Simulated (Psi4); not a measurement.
# CH3BeCl (BeMeCl): HF/def2-TZVP

Aim: the energy change on altering one bond length of CH3BeCl (BeMeCl) at HF/def2-TZVP, from 2 runs. 

The results are computed with Psi4 1.11.

**1. The structure to begin with**

The species is CH3BeCl (6 atoms), typed as a singlet with charge 0. SMILES: `[CH3][Be][Cl]`. The shape comes from GFN2-xTB, which is rough for such elements, and wasn't checked as a minimum.

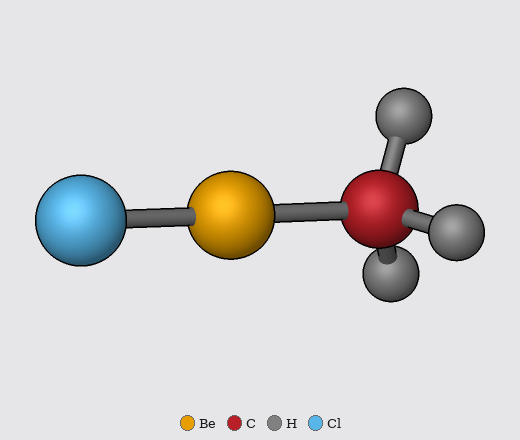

Viewed from a chosen angle; beryllium amber, carbon red, hydrogen grey, chlorine blue.

**2. A single-point energy at HF/def2-TZVP**

Contents of calc.py:

```python
import psi4

psi4.set_memory('1600 MB')
psi4.set_num_threads(1)
psi4.set_output_file('psi4.out', False)

mol = psi4.geometry("""
0 1
Be    -0.015280     0.009450    -1.080060
C      0.000940     0.000400     0.648900
H     -0.428000     0.890190     1.105010
H      0.999220    -0.073520     1.075530
H     -0.549090    -0.827950     1.090990
Cl    -0.007790     0.001430    -2.840370
units angstrom
symmetry c1
""")

psi4.set_options({
    'basis': 'def2-TZVP',
    'reference': 'rhf',
    'puream': True,
    'e_convergence': 1e-09,
    'd_convergence': 1e-08,
    'scf_type': 'pk',
})

result = psi4.energy("scf", molecule=mol)
print('E =', round(result, 9))
```

Launch:

```
python calc.py
```

psi4.out:

```text
Psi4 1.11 release

   => Loading Basis Set <=

    Name: DEF2-TZVP
    Role: ORBITAL
    Keyword: BASIS

         ---------------------------------------------------------
                                   SCF
                              RHF Reference
                        1 Threads,   1525 MiB Core
         ---------------------------------------------------------

  ==> Geometry <==

    Molecular point group: c1
    Full point group: C1

    Geometry (in Angstrom), charge = 0, multiplicity = 1:

[... 86 lines left out ...]
                        Total Energy        Delta E     RMS |[F,P]|
[... 2 lines left out ...]
   @RHF iter   1:  -513.75169288308871   -6.85755e-01   4.41651e-03 ADIIS/DIIS
[... 1 line left out ...]
   @RHF iter   3:  -513.85924285600140   -1.94170e-02   2.43914e-04 ADIIS/DIIS
[... 1 line left out ...]
   @RHF iter   5:  -513.86016955738751   -5.34939e-05   1.67554e-05 DIIS
[... 1 line left out ...]
   @RHF iter   7:  -513.86017349707947   -1.66622e-07   8.13307e-07 DIIS
[... 1 line left out ...]
   @RHF iter   9:  -513.86017350659506   -6.29598e-10   5.43079e-08 DIIS
[... 1 line left out ...]
  Energy and wave function converged.
[... 28 lines left out ...]
  @RHF Final Energy:  -513.86017350665213
[... 3 lines left out ...]
    Nuclear Repulsion Energy =             62.2468922546342043
    One-Electron Energy =                -831.5636786866539296
    Two-Electron Energy =                 255.4566129253676081
    Total Energy =                       -513.8601735066521314

Computation Completed

Properties will be evaluated at   0.000000,   0.000000,   0.000000 [a0]

Properties computed using the SCF density matrix

 Multipole Moments:

 ------------------------------------------------------------------------------------
     Multipole            Electronic (a.u.)      Nuclear  (a.u.)        Total (a.u.)
 ------------------------------------------------------------------------------------

 L = 1.  Multiply by 2.5417464519 to convert [e a0] to [Debye]
 Dipole X            :         -0.0587381            0.0484932           -0.0102449
 Dipole Y            :          0.0307626           -0.0229715            0.0077911
 Dipole Z            :         -7.9081896            8.2618941            0.3537046
 Magnitude           :                                                    0.3539387

 ------------------------------------------------------------------------------------

	total time  =          2 seconds =       0.03 minutes
```

The script printed:

```text
E = -513.860173507
```

Run time: 3.9 s. Hardware: 1 thread of Intel Xeon Platinum 8488C (Sapphire Rapids), shared host; peak memory 0.43 GiB.

**3. The distorted shape: energy and forces at HF/def2-TZVP**

Contents of run_ase.py:

```python
import numpy as np
from ase.calculators.psi4 import Psi4
from ase import Atoms

a = Atoms(['Be', 'C', 'H', 'H', 'H', 'Cl'], positions=[
    [-0.017527, 0.011856, -0.552014],
    [-0.001307, 0.002806, 1.176946],
    [-0.430247, 0.892596, 1.633056],
    [0.996973, -0.071114, 1.603576],
    [-0.551337, -0.825544, 1.619036],
    [-0.007790, 0.001430, -2.840370],
])
calc = Psi4(atoms=a, method='hf', basis='def2-TZVP', memory='1600MB', num_threads=1, charge=0, multiplicity=1, label='ch3becl')
calc.psi4.set_options({'puream': True, 'e_convergence': 1e-09, 'd_convergence': 1e-08, 'scf_type': 'pk'})
a.calc = calc

forces = a.get_forces()
print(f'energy: {a.get_potential_energy():.6f} eV')
print('forces / eV A^-1')
print(np.round(forces, 5))
```

Launch:

```
python run_ase.py
```

ch3becl.dat:

```text
gradient() will perform analytic gradient computation.

   => Loading Basis Set <=

    Name: DEF2-TZVP
    Role: ORBITAL
    Keyword: BASIS

         ---------------------------------------------------------
                                   SCF
                              RHF Reference
                        1 Threads,   1525 MiB Core
         ---------------------------------------------------------

  ==> Geometry <==

    Molecular point group: c1
    Full point group: C1

    Geometry (in Angstrom), charge = 0, multiplicity = 1:

[... 89 lines left out ...]
   @RHF iter   1:  -513.69327276456306   -8.72677e-01   4.61069e-03 DIIS/ADIIS
[... 3 lines left out ...]
   @RHF iter   5:  -513.82034011539656   -5.90628e-05   1.51907e-05 DIIS
[... 3 lines left out ...]
   @RHF iter   9:  -513.82034417895352   -2.78158e-09   1.40048e-07 DIIS
[... 25 lines left out ...]
    Final Occupation by Irrep:
[... 11 lines left out ...]
    Two-Electron Energy =                 248.3047541883377676
[... 17 lines left out ...]
 Dipole Z            :         -7.6272773            9.0396412            1.4123639
[... 26 lines left out ...]
  Nuclear repulsion =   54.748187492880199

  ==> Basis Set <==

  Basis Set: DEF2-TZVP
    Blend: DEF2-TZVP
    Number of shells: 45
    Number of basis functions: 105
    Number of Cartesian functions: 116
    Spherical Harmonics?: true
    Max angular momentum: 3

  ==> DirectJKGrad: Integral-Direct SCF Gradients <==

    Gradient:                    1
    J tasked:                  Yes
    K tasked:                  Yes
    wK tasked:                  No
    Integrals threads:           1
    Schwarz Cutoff:          1E-12

  -Total Gradient:
     Atom            X                  Y                   Z
    ------   -----------------  -----------------  -----------------
       1       -0.000649769448     0.000529204594     0.050451157785
       2        0.000035341669     0.000067330219    -0.000678100270
       3        0.001317230217    -0.002594993958     0.006141392642
       4       -0.002733732440     0.000154270129     0.005965429336
       5        0.001617217311     0.002241752386     0.006058086395
       6        0.000413712692    -0.000397563370    -0.067937965867

	total time  =          4 seconds =       0.07 minutes
```

On the terminal:

```text
energy: -13981.763733 eV
forces / eV A^-1
[[ 3.34100e-02 -2.72100e-02 -2.59430e+00]
 [-1.82000e-03 -3.46000e-03  3.48700e-02]
 [-6.77300e-02  1.33440e-01 -3.15800e-01]
 [ 1.40570e-01 -7.93000e-03 -3.06750e-01]
 [-8.31600e-02 -1.15280e-01 -3.11520e-01]
 [-2.12700e-02  2.04400e-02  3.49351e+00]]
```

Run time: 7.5 s. Hardware: 1 thread of Intel Xeon Platinum 8488C (Sapphire Rapids), shared host; peak memory 0.45 GiB.

**4. Summary of results**

Level: HF/def2-TZVP.

```
                                                           quantity          value
                                          first shape: total energy  -513.86017 Eh
                                         first shape: dipole moment         0.90 D
                                           first shape: HOMO energy      -12.19 eV
                                           first shape: LUMO energy        1.42 eV
                                         first shape: HOMO–LUMO gap       13.61 eV
                                      distorted shape: total energy  -513.82034 Eh
                                     distorted shape: dipole moment         3.59 D
                                       distorted shape: HOMO energy      -11.59 eV
                                       distorted shape: LUMO energy        1.10 eV
                                     distorted shape: HOMO–LUMO gap       12.69 eV
                          distorted shape: largest force on an atom     3.494 eV/Å
energy change with the Be1–Cl6 bond stretched from 1.760 to 2.288 Å       1.084 eV
```

What this shows: With the Be1–Cl6 bond stretched from 1.760 to 2.288 Å the energy rises by 1.08 eV (105 kJ/mol). The first shape isn't relaxed at this level, so the change isn't measured from a minimum.
